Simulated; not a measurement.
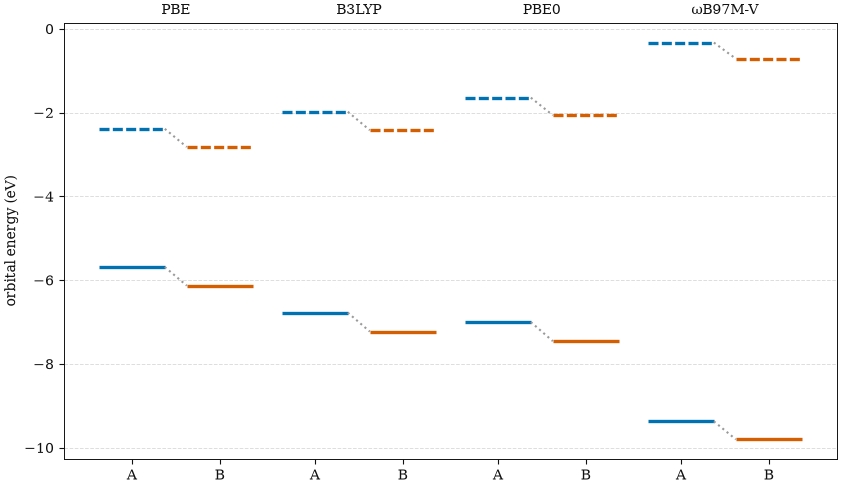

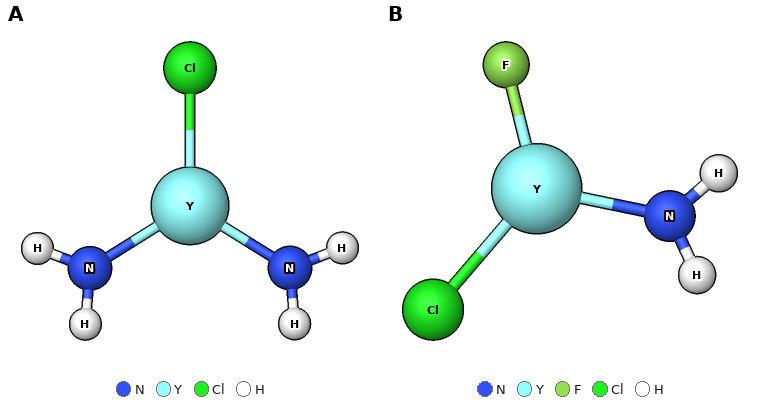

One change: A, YN₂H₄Cl (SMILES [NH2][Y]([NH2])[Cl]), becomes B, YNH₂ClF (SMILES [NH2][Y]([F])[Cl]). NH₂ on Y is replaced by F. HOMO (solid) and LUMO (dashed) computed in def2-TZVPP at PBE0-D4/def2-TZVP geometries, both minima by their frequencies, gas phase.

Question: What does the change do to HOMO and LUMO?

Answer: PBE: the HOMO falls by 0.44 eV, the LUMO falls by 0.43 eV, and the separation goes from 3.30 to 3.31 eV. B3LYP: the HOMO falls by 0.45 eV, the LUMO falls by 0.44 eV, and the separation goes from 4.80 to 4.81 eV. PBE0: the HOMO falls by 0.46 eV, the LUMO falls by 0.42 eV, and the separation goes from 5.36 to 5.39 eV. ωB97M-V: the HOMO falls by 0.43 eV, the LUMO falls by 0.39 eV, and the separation goes from 9.04 to 9.09 eV.

Question: Do the functionals agree on the effect?

Answer: They agree on the direction for both levels; the HOMO shift lies between −0.46 and −0.43 eV and the LUMO shift between −0.44 and −0.39 eV, while the separations themselves differ by up to 5.8 eV between functionals.

Note: core potentials past krypton.
